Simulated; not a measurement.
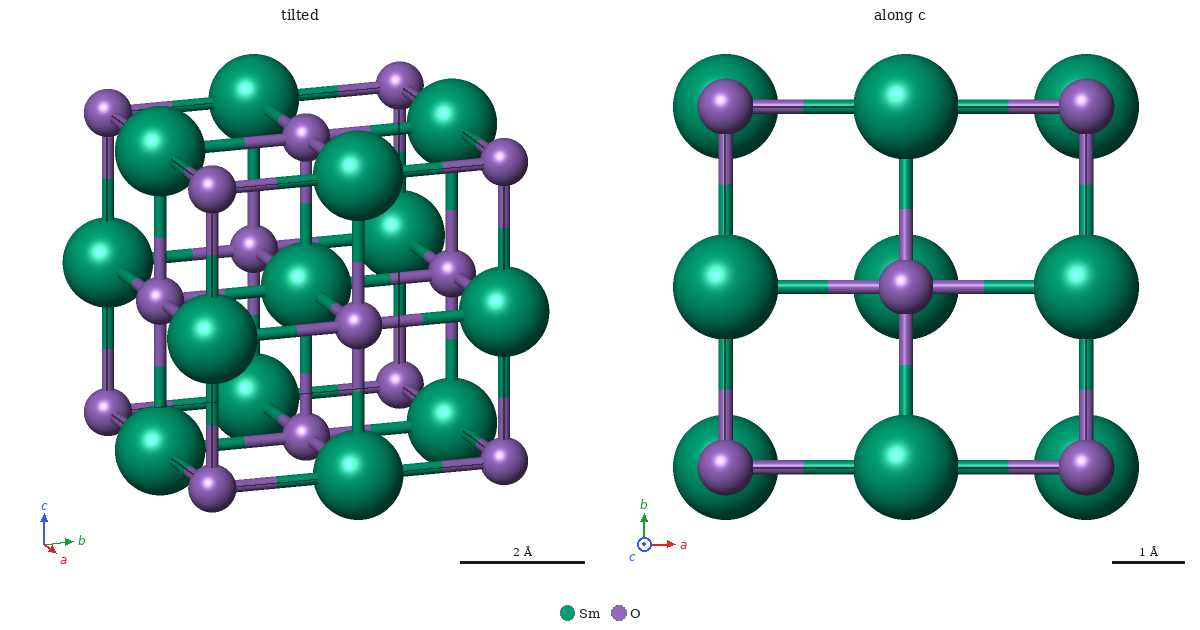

Ball-and-stick drawing of the structure, looking slightly off an axis and along the c axis. The wireframe shows the conventional unit cell.

Cell parameters: a = 5.03 Å, b = 5.03 Å, c = 5.03 Å, α = 90.00°, β = 90.00°, γ = 90.00°.

Contacts drawn as bonds: O–Sm up to 3.17 Å (cut-off distances).

Q: What composition does the cell have?

A: SmO. The cell holds 4 Sm, 4 O, counting shared atoms by their share.

Q: What lattice type does the structure have?

A: Face-centred cubic.

Q: Does the bonding give isolated units, chains, sheets or a framework?

A: The bonds build a three-dimensional framework.

It goes back to a structure type known for this compound. Earlier steps of the study, as a rule a relaxation of our own, may have changed the cell and positions, so they can lie some per cent off the listed ones. A calculation with the program used it as input.

At this level of theory the run's own cell isn't at rest (compressed, at 10 GPa), so its distances can differ from those at equilibrium, the more so the softer the solid.

Run time: the run behind this (2 atoms in its input, 2 SCF iterations) took 27 s of wall time on 4 threads of Arm Neoverse V1, with a peak memory of 0.5 GiB. The host was shared with other jobs. The program was a development build.
